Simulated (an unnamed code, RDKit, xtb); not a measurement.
# Isomers of C2H11FSi3, a sample narrowed down

A sample of isomers of C2H11FSi3 is drawn. Aim: find which of them has the lowest free energy at 298.15 K, then its properties. The sample is small against all isomers, and the most stable one of this formula need not be in it.

Plan: many cheap relaxations first (GFN2-xTB), then density-functional screening, relaxation at PBE-D3(BJ)/def2-SVP, vibrations (at GFN2-xTB) and a final energy. The numbers are computed, not measured.

**1. Candidates**

Isomers were taken from a list of plausible structures; this is a sample, not all of them. That gives 8 candidates.

| label | SMILES | spin |
| --- | --- | --- |
| c325 | C[SiH2][SiH2][C@H](F)[SiH3] | singlet |
| c500 | FCC[SiH2][SiH2][SiH3] | singlet |
| c592 | F[SiH2]CC([SiH3])[SiH3] | singlet |
| c623 | CC[Si@@H]([SiH3])[SiH2]F | singlet |
| c698 | F[SiH](C[SiH3])C[SiH3] | singlet |
| c790 | C[C@H](F)[SiH2][SiH2][SiH3] | singlet |
| c833 | C[SiH2][C@@H]([SiH3])[SiH2]F | singlet |
| c934 | C[Si@@H]([SiH3])[SiH2]CF | singlet |

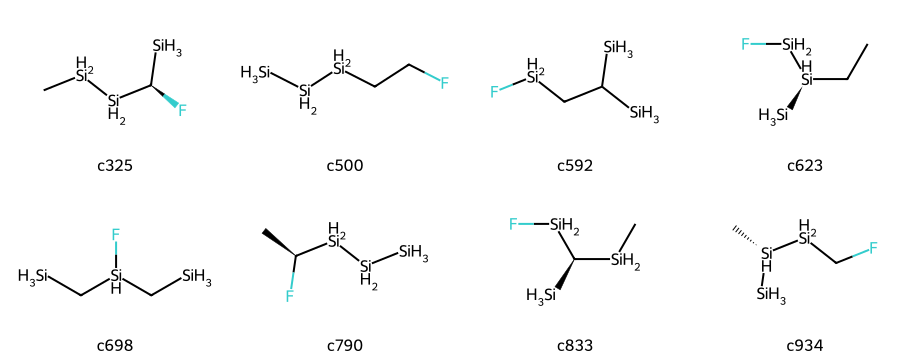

Structural formulas of the candidates.

Candidates are built by distance geometry, with a force field where one applies, in up to four conformers (letters a to d).

**2. First filter: tight binding**

All 31 starts are relaxed the same way. One of them, c500a (taken from a list of plausible isomers, embedded by distance geometry and MMFF94), in full:

Contents of start.xyz:

```xyz
17
c500a
C     -0.332780    -1.286410     1.059338
C      0.705077    -1.114396     0.029423
F     -1.177889    -0.210808     1.090340
Si     1.983287     0.191903     0.389844
Si     1.057617     2.283558     0.618943
Si    -0.062995     2.705789    -1.353993
H      0.039275    -1.444213     2.073152
H     -0.962253    -2.166908     0.830375
H      1.265319    -2.070998    -0.133623
H      0.247936    -0.832561    -0.910151
H      2.673170    -0.142941     1.695710
H      2.994764     0.229714    -0.695275
H      0.141435     2.331738     1.822830
H      2.100153     3.313420     0.846516
H     -1.072187     1.657956    -1.607231
H     -0.746037     4.054138    -1.287156
H      0.910233     2.776019    -2.484050
```

Command:

```bash
xtb start.xyz --gfn 2 --opt
```

What it wrote, shortened:

```text
* xtb version 6.7.1
[...]
          :  # basis functions                  53          :
[...]
          :  # electrons                        38          :
[...]
          :  Hamiltonian                  GFN2-xTB          :
[...]
          :  net charge                          0          :
          :  unpaired electrons                  0          :
[...]
   *** convergence criteria satisfied after 14 iterations ***
[...]
   *** GEOMETRY OPTIMIZATION CONVERGED AFTER 23 ITERATIONS ***
[...]
   *** convergence criteria satisfied after 3 iterations ***
[...]
         ::                     SUMMARY                     ::
         :::::::::::::::::::::::::::::::::::::::::::::::::::::
         :: total energy             -19.782853352923 Eh    ::
         :: gradient norm              0.000813124964 Eh/a0 ::
         :: HOMO-LUMO gap              3.944857657294 eV    ::
         ::.................................................::
         :: SCC energy               -19.957116659008 Eh    ::
         :: -> isotropic ES            0.038158862442 Eh    ::
         :: -> anisotropic ES          0.002529955848 Eh    ::
         :: -> anisotropic XC          0.003050874175 Eh    ::
         :: -> dispersion             -0.013197929348 Eh    ::
         :: repulsion energy           0.174263306085 Eh    ::
         :: add. restraining           0.000000000000 Eh    ::
         :: total charge               0.000000000000 e     ::
         :::::::::::::::::::::::::::::::::::::::::::::::::::::
[...]
        19        2.0000           -0.3560151              -9.6877 (HOMO)
        20                         -0.2110442              -5.7428 (LUMO)
[...]
     #   Z          covCN         q      C6AA      α(0)
     1   6 C        3.623     0.110    19.189     6.314
     2   6 C        3.698    -0.175    24.105     7.022
     3   9 F        0.783    -0.271    11.995     4.091
     4  14 Si       3.662     0.379   100.458    19.211
     5  14 Si       3.713     0.302   102.118    19.350
     6  14 Si       3.694     0.370   100.454    19.197
     7   1 H        0.924     0.035     2.521     2.483
     8   1 H        0.924     0.040     2.453     2.449
     9   1 H        0.925     0.021     2.725     2.581
    10   1 H        0.924     0.018     2.767     2.602
    11   1 H        0.916    -0.098     5.499     3.668
    12   1 H        0.916    -0.114     6.089     3.860
    13   1 H        0.916    -0.114     6.100     3.863
    14   1 H        0.914    -0.141     7.238     4.208
[...]
     #   Z sym  total        # sym  WBO       # sym  WBO       # sym  WBO
 ---------------------------------------------------------------------------
     1   6 C    3.890 --     2 C    1.029     7 H    0.978     8 H    0.971
                             3 F    0.921
     2   6 C    3.954 --     1 C    1.029    10 H    0.988     9 H    0.985
                             4 Si   0.853
     3   9 F    0.997 --     1 C    0.921
     4  14 Si   3.600 --    11 H    0.894    12 H    0.891     2 C    0.853
                             5 Si   0.851
     5  14 Si   3.686 --    13 H    0.894    14 H    0.892     4 Si   0.851
                             6 Si   0.850
     6  14 Si   3.668 --    15 H    0.901    16 H    0.898    17 H    0.897
                             5 Si   0.850
     7   1 H    0.999 --     1 C    0.978
     8   1 H    0.998 --     1 C    0.971
[...]
molecular dipole:
                 x           y           z       tot (Debye)
 q only:        0.595      -0.180       0.059
   full:        0.230      -0.556       0.000       1.529
molecular quadrupole (traceless):
[...]
          | TOTAL ENERGY              -19.782853352923 Eh   |
          | GRADIENT NORM               0.000813124964 Eh/α |
          | HOMO-LUMO GAP               3.944857657294 eV   |
           -------------------------------------------------
[...]
```

**3. Distinct minima at GFN2-xTB**

31 of the 31 relaxations converged. 31 distinct structures remain, the lowest 22 here:

```csv
label,start,SMILES after,spin,energy (kcal/mol)
c592b,drawn,F[SiH2]CC([SiH3])[SiH3],singlet,0.0
c592c,drawn,F[SiH2]CC([SiH3])[SiH3],singlet,0.0
c592d,drawn,F[SiH2]CC([SiH3])[SiH3],singlet,0.1
c592a,drawn,F[SiH2]CC([SiH3])[SiH3],singlet,0.6
c833d,drawn,C[SiH2][C@@H]([SiH3])[SiH2]F,singlet,1.1
c833c,drawn,C[SiH2][C@@H]([SiH3])[SiH2]F,singlet,1.5
c833a,drawn,C[SiH2][C@@H]([SiH3])[SiH2]F,singlet,1.6
c833b,drawn,C[SiH2][C@@H]([SiH3])[SiH2]F,singlet,1.7
c698b,drawn,F[SiH](C[SiH3])C[SiH3],singlet,1.7
c698c,drawn,F[SiH](C[SiH3])C[SiH3],singlet,2.2
c698a,drawn,F[SiH](C[SiH3])C[SiH3],singlet,2.6
c623d,drawn,CC[Si@@H]([SiH3])[SiH2]F,singlet,8.5
c623b,drawn,CC[Si@@H]([SiH3])[SiH2]F,singlet,9.5
c623c,drawn,CC[Si@@H]([SiH3])[SiH2]F,singlet,9.9
c623a,drawn,CC[Si@@H]([SiH3])[SiH2]F,singlet,10.4
c500a,drawn,FCC[SiH2][SiH2][SiH3],singlet,51.1
c500b,drawn,FCC[SiH2][SiH2][SiH3],singlet,51.4
c790d,drawn,C[C@H](F)[SiH2][SiH2][SiH3],singlet,51.8
c790b,drawn,C[C@H](F)[SiH2][SiH2][SiH3],singlet,51.8
c790a,drawn,C[C@H](F)[SiH2][SiH2][SiH3],singlet,52.1
c790c,drawn,C[C@H](F)[SiH2][SiH2][SiH3],singlet,52.2
c500c,drawn,FCC[SiH2][SiH2][SiH3],singlet,52.9
```

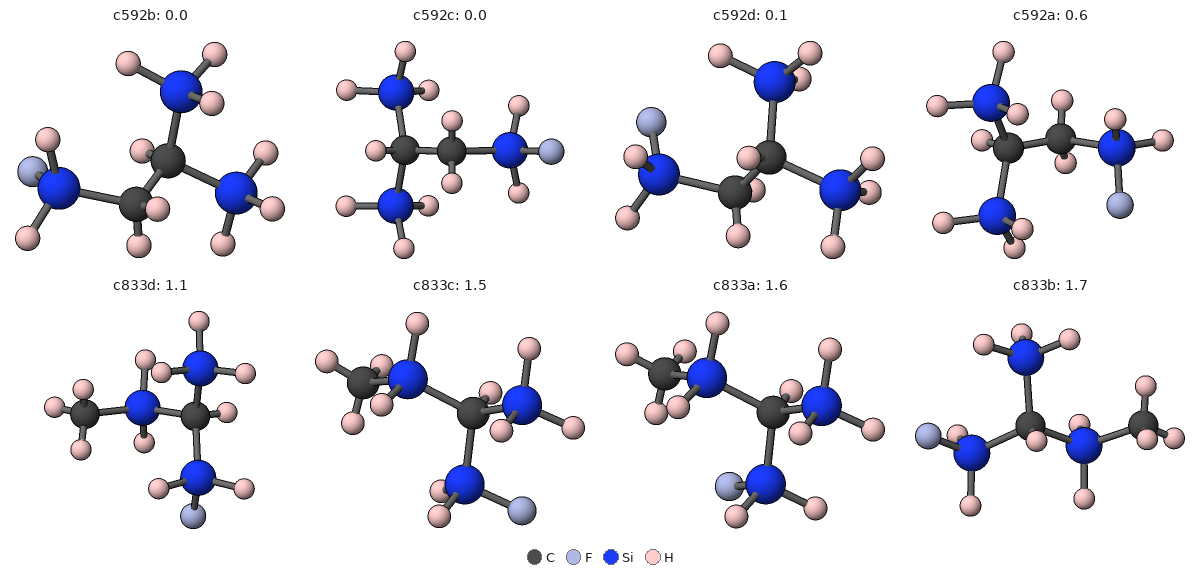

The 8 lowest minima that did not fall apart, with their GFN2-xTB energies in kcal/mol.

**4. Single points on the low minima**

A choice of the minima (the low ones first, few conformers of a pattern, up to a cap) and the lowest that fell apart get a single point at r2SCAN-D4/def2-SVP on the tight-binding geometry, and one at HF/STO-3G for comparison. The lowest singlets are also tried as triplets at the same geometry (label ending in t). Within 30 kcal/mol but not screened, among others: c592d, c592a, c833a, c833b, c698a, c623c, c623a. The first, c592b:

Contents of input.yaml:

```yaml
crystal:
  periodic: [false, false, false]
  atoms:
    - {symbol: C, position_ang: [0.113238, -0.393950, 0.034754]}
    - {symbol: C, position_ang: [0.482030, 1.089448, -0.144024]}
    - {symbol: F, position_ang: [-1.609402, 0.243145, 2.185121]}
    - {symbol: Si, position_ang: [-0.513765, -0.864475, 1.762268]}
    - {symbol: Si, position_ang: [2.094162, 1.568566, 0.748852]}
    - {symbol: Si, position_ang: [0.539335, 1.522927, -2.000891]}
    - {symbol: H, position_ang: [0.489075, -0.801288, 2.813716]}
    - {symbol: H, position_ang: [-1.257872, -2.117477, 1.745894]}
    - {symbol: H, position_ang: [-0.673879, -0.655003, -0.681708]}
    - {symbol: H, position_ang: [0.970961, -1.014952, -0.232592]}
    - {symbol: H, position_ang: [-0.320289, 1.692231, 0.295525]}
    - {symbol: H, position_ang: [2.411200, 2.967580, 0.455892]}
    - {symbol: H, position_ang: [3.179205, 0.704436, 0.271144]}
    - {symbol: H, position_ang: [1.969751, 1.406524, 2.200145]}
    - {symbol: H, position_ang: [-0.760059, 1.209424, -2.606384]}
    - {symbol: H, position_ang: [0.828804, 2.945164, -2.183356]}
    - {symbol: H, position_ang: [1.567717, 0.713696, -2.660432]}
basis:
  gaussian:
    orbitals: def2-SVP
hamiltonian:
  xc: {name: r2SCAN}
  dispersion: d4
scf:
  lower_state_search: off
output: {orbitals: {seedname: orbitals}}
```

Command:

```bash
dft run input.yaml --threads 2 --pin off --max-ram 5220MiB --events-out events.jsonl --progress --plain --runs-dir runs
```

What it wrote, shortened:

```text
Warning: RAYON_NUM_THREADS=2 ignored (pool sized by the plan → 2); use --threads N
Functional definition: r2SCAN
  name "r2SCAN"
[...]
1690 factors; their error is unknown
[...]
mean field -28588.43705346 eV, -1050.6056837760 hartree, gradient 8.6e-6 eV, S^2 0.000000; 0 other end points of the search recorded, 0 dependent functions left out
reference -28588.43706650 eV, -1050.6056842551 hartree; 37, 37 occupied and 114, 114 virtual orbitals, 1690 factors
Total energy: -28588.55829690 eV, -1050.6101393903 hartree
Checks for a lower state left out: stability, starts, cluster_reference, orbital_swaps, neighbouring_geometries, increment
```

It took 2.9 s on 2 threads of Intel Xeon at 2.70GHz, shared host; peak memory 0.21 GiB.

Relative energies in kcal/mol, each column from its lowest structure that stays in one piece:

```
 label                        SMILES     spin  GFN2-xTB  HF/STO-3G  r2SCAN-D4/def2-SVP
 c698b        F[SiH](C[SiH3])C[SiH3]  singlet       1.7        0.2                 0.0
 c698c        F[SiH](C[SiH3])C[SiH3]  singlet       2.2        0.0                 0.6
 c833d  C[SiH2][C@@H]([SiH3])[SiH2]F  singlet       1.1        4.1                 1.5
 c833c  C[SiH2][C@@H]([SiH3])[SiH2]F  singlet       1.5        3.9                 1.8
 c623b      CC[Si@@H]([SiH3])[SiH2]F  singlet       9.5        9.9                18.8
 c623d      CC[Si@@H]([SiH3])[SiH2]F  singlet       8.5       10.6                19.6
 c592b       F[SiH2]CC([SiH3])[SiH3]  singlet       0.0       18.5                20.2
 c592c       F[SiH2]CC([SiH3])[SiH3]  singlet       0.0       20.3                21.3
c833dt  C[SiH2][C@@H]([SiH3])[SiH2]F  triplet         –          –               156.0
c698bt        F[SiH](C[SiH3])C[SiH3]  triplet         –          –               166.4
```

Measured from c698b, GFN2-xTB misplaces c592c by 23 kcal/mol against r2SCAN-D4/def2-SVP, so minima dropped on its energies alone could hide the lowest isomer.

**5. Relaxing the best candidates**

3 candidates are relaxed at PBE-D3(BJ)/def2-SVP (chosen among the lowest in one piece, one conformer a pattern). The first, c698b:

Contents of input.yaml:

```yaml
crystal:
  periodic: [false, false, false]
  atoms:
    - {symbol: C, position_ang: [-1.901824, -1.390241, -0.550096]}
    - {symbol: C, position_ang: [0.817861, -0.340851, 0.646099]}
    - {symbol: F, position_ang: [-0.733710, -2.379229, 1.838876]}
    - {symbol: Si, position_ang: [-0.310172, -1.832797, 0.369076]}
    - {symbol: Si, position_ang: [-1.656832, -0.659988, -2.283528]}
    - {symbol: Si, position_ang: [0.026779, 1.112658, 1.584524]}
    - {symbol: H, position_ang: [0.381351, -2.979986, -0.213949]}
    - {symbol: H, position_ang: [-2.472418, -0.683039, 0.052699]}
    - {symbol: H, position_ang: [-2.519495, -2.285010, -0.628989]}
    - {symbol: H, position_ang: [-0.908501, 0.597292, -2.202119]}
    - {symbol: H, position_ang: [-0.915577, -1.609286, -3.118435]}
    - {symbol: H, position_ang: [-2.964401, -0.400289, -2.894175]}
    - {symbol: H, position_ang: [1.698146, -0.669991, 1.198353]}
    - {symbol: H, position_ang: [1.179716, 0.014741, -0.317712]}
    - {symbol: H, position_ang: [1.042260, 2.153163, 1.785505]}
    - {symbol: H, position_ang: [-0.473320, 0.671071, 2.886134]}
    - {symbol: H, position_ang: [-1.073458, 1.673703, 0.792641]}
basis:
  gaussian: {orbitals: def2-SVP}
hamiltonian: {xc: pbe, dispersion: d3bj}
scf: {lower_state_search: off}
relax: {f_tol: 0.006}
```

Command:

```bash
dft run input.yaml --threads 2 --pin off --max-ram 5220MiB --events-out events.jsonl --progress --plain --runs-dir runs
```

What it wrote, shortened:

```text
Warning: RAYON_NUM_THREADS=2 ignored (pool sized by the plan → 2); use --threads N
[...]
Functional definition: PBE
  name "PBE"
[...]
1690 factors; their error is unknown
[...]
mean field -28575.39034839 eV, -1050.1262262080 hartree, gradient 3.3e-6 eV, S^2 0.000000; 0 other end points of the search recorded, 0 dependent functions left out
[...]
reference -28575.39039490 eV, -1050.1262279173 hartree; 37, 37 occupied and 114, 114 virtual orbitals, 1690 factors
relax step   1: F+E_penalty+E_count = -28575.84894380 eV  Δ(F+E_penalty+E_count) = +0.000e0 eV  max|allowed force component| = 1.008e0 eV/Å  Δτ_max = 0.0000 Å  (19 SCF iters, accepted)
[...]
relax step   4: F+E_penalty+E_count = -28576.02101150 eV  Δ(F+E_penalty+E_count) = -9.177e-4 eV  max|allowed force component| = 4.658e-2 eV/Å  Δτ_max = 0.0105 Å  (21 SCF iters, accepted)
[...]
Atom 8 at    -2.526672    -2.313304    -0.650532 Å, force    -0.000164     0.000772     0.000190 eV/Å
Atom 9 at    -0.935215     0.698869    -2.106625 Å, force    -0.000040     0.001188     0.000151 eV/Å
Atom 10 at    -0.752264    -1.529490    -3.075828 Å, force    -0.000233    -0.000745     0.000075 eV/Å
Atom 11 at    -2.929789    -0.425745    -2.959084 Å, force     0.000715     0.000083    -0.000405 eV/Å
Atom 12 at     1.703159    -0.711941     1.174818 Å, force    -0.000747     0.000122    -0.000116 eV/Å
Atom 13 at     1.126226    -0.039873    -0.373973 Å, force    -0.000182     0.000159     0.001012 eV/Å
Atom 14 at     1.041852     2.225906     1.644139 Å, force     0.000762     0.001301     0.000157 eV/Å
Atom 15 at    -0.373067     0.703814     2.936066 Å, force    -0.001029     0.000286    -0.000040 eV/Å
Atom 16 at    -1.166956     1.608927     0.813020 Å, force    -0.000757     0.000382     0.001866 eV/Å
Dipole moment:     0.053589     0.069056    -0.212768 e Å
Checks for a lower state left out: stability, starts, cluster_reference, orbital_swaps, neighbouring_geometries, increment
```

Wall time 35 s (2 threads of Intel Xeon at 2.70GHz, shared host); peak memory 0.21 GiB.

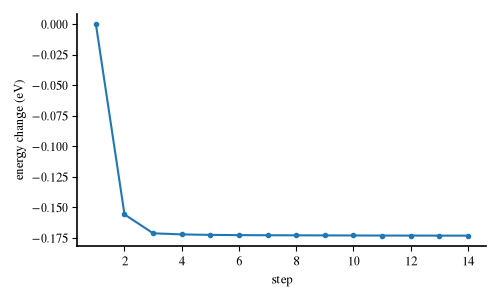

Energy along the run, all evaluated steps.

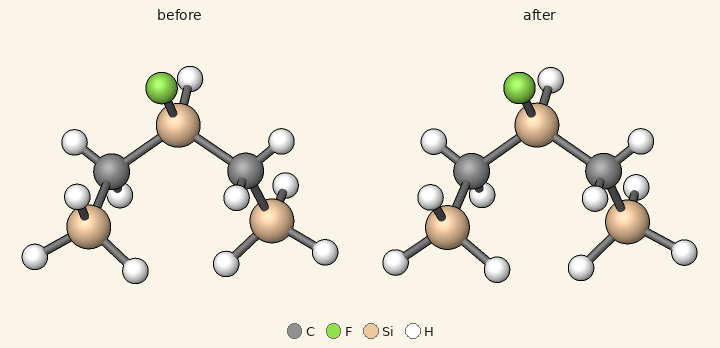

Before and after, at one scale.

After the run. Bond lengths: C1–Si4 1.876 Å, C2–Si4 1.877 Å, F3–Si4 1.649 Å, C1–Si5 1.894 Å, C2–Si6 1.896 Å, Si4–H7 1.503 Å, C1–H8 1.112 Å, C1–H9 1.112 Å, Si5–H10 1.505 Å, Si5–H11 1.506 Å, Si5–H12 1.504 Å, C2–H13 1.111 Å, C2–H14 1.113 Å, Si6–H15 1.505 Å, Si6–H16 1.503 Å, Si6–H17 1.506 Å. Some angles: C1–Si4–C2 112.0°, C1–Si4–F3 108.6°, C2–Si4–F3 107.8°, Si4–C1–Si5 115.2°, Si4–C2–Si6 115.5°, C1–Si4–H7 110.3°, C2–Si4–H7 111.3°, F3–Si4–H7 106.6°, Si4–C1–H8 109.1°, Si4–C1–H9 108.5°.

**6. After refinement**

```
label     spin  r2SCAN-D4/def2-SVP (kcal/mol)  PBE-D3(BJ)/def2-SVP, relaxed (kcal/mol)  time
c698b  singlet                            0.0                                      0.0  35 s
c833d  singlet                            1.5                                      0.2  53 s
c623b  singlet                           18.8                                     11.5  98 s
```

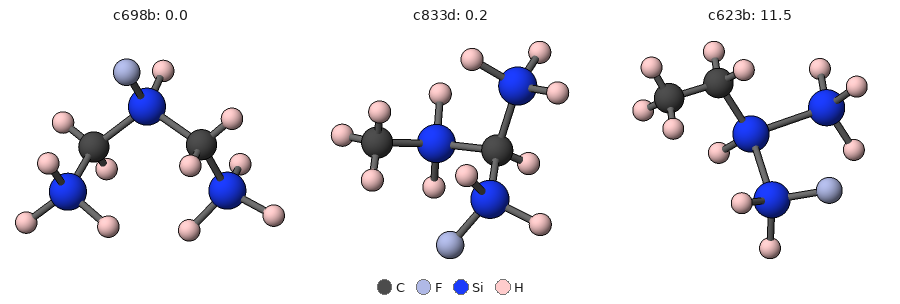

The relaxed structures, with energies at PBE-D3(BJ)/def2-SVP in kcal/mol.

**7. Harmonic analysis of the finalists**

The lowest few in one piece go on as finalists. In this search the thermal terms come from GFN2-xTB at its own nearest minimum. The first, c698b:

Contents of start.xyz:

```xyz
17
c698b
C     -1.908164    -1.397787    -0.528913
C      0.792273    -0.379650     0.631582
F     -0.777540    -2.388275     1.909860
Si    -0.349607    -1.852795     0.410257
Si    -1.625425    -0.632569    -2.238529
Si     0.045582     1.101857     1.548419
H      0.355503    -2.993360    -0.269244
H     -2.503490    -0.682662     0.079472
H     -2.526672    -2.313304    -0.650532
H     -0.935215     0.698869    -2.106625
H     -0.752264    -1.529490    -3.075828
H     -2.929789    -0.425745    -2.959084
H      1.703159    -0.711941     1.174818
H      1.126226    -0.039873    -0.373973
H      1.041852     2.225906     1.644139
H     -0.373067     0.703814     2.936066
H     -1.166956     1.608927     0.813020
```

Command:

```bash
xtb start.xyz --gfn 2 --ohess tight
```

What it wrote, shortened:

```text
* xtb version 6.7.1
[...]
          :  # basis functions                  53          :
[...]
          :  # electrons                        38          :
[...]
          :  Hamiltonian                  GFN2-xTB          :
[...]
          :  net charge                          0          :
          :  unpaired electrons                  0          :
[...]
   *** convergence criteria satisfied after 13 iterations ***
[...]
   *** GEOMETRY OPTIMIZATION CONVERGED AFTER 15 ITERATIONS ***
[...]
   *** convergence criteria satisfied after 3 iterations ***
[...]
         ::                     SUMMARY                     ::
         :::::::::::::::::::::::::::::::::::::::::::::::::::::
         :: total energy             -19.861552151353 Eh    ::
         :: gradient norm              0.000209170521 Eh/a0 ::
         :: HOMO-LUMO gap              5.607426758686 eV    ::
         ::.................................................::
         :: SCC energy               -20.052282288752 Eh    ::
         :: -> isotropic ES            0.051925801578 Eh    ::
         :: -> anisotropic ES          0.006262828474 Eh    ::
         :: -> anisotropic XC          0.007178957140 Eh    ::
         :: -> dispersion             -0.013737069410 Eh    ::
         :: repulsion energy           0.190730137399 Eh    ::
         :: add. restraining           0.000000000000 Eh    ::
         :: total charge              -0.000000000000 e     ::
         :::::::::::::::::::::::::::::::::::::::::::::::::::::
[...]
        19        2.0000           -0.3948163             -10.7435 (HOMO)
        20                         -0.1887472              -5.1361 (LUMO)
[...]
molecular dipole:
                 x           y           z       tot (Debye)
 q only:        0.115       0.346      -0.580
   full:        0.134       0.211      -0.567       1.574
molecular quadrupole (traceless):
[...]
          | TOTAL ENERGY              -19.861552151354 Eh   |
          | TOTAL ENTHALPY            -19.736665367887 Eh   |
          | TOTAL FREE ENERGY         -19.785997703636 Eh   |
          | GRADIENT NORM               0.000209227507 Eh/α |
[...]
```

**8. Thermal terms of the finalists**

As xtb prints them, at 298.15 K, with its own treatment of low modes:

```csv
label,SMILES,spin,lowest mode (cm⁻¹),zero-point (kcal/mol),G − E (kcal/mol)
c698b,F[SiH](C[SiH3])C[SiH3],singlet,47,70.7,47.4
c833d,C[SiH2][C@@H]([SiH3])[SiH2]F,singlet,31,70.7,47.6
c623b,CC[Si@@H]([SiH3])[SiH2]F,singlet,25,72.9,49.0
```

[end of part 1 of 2]
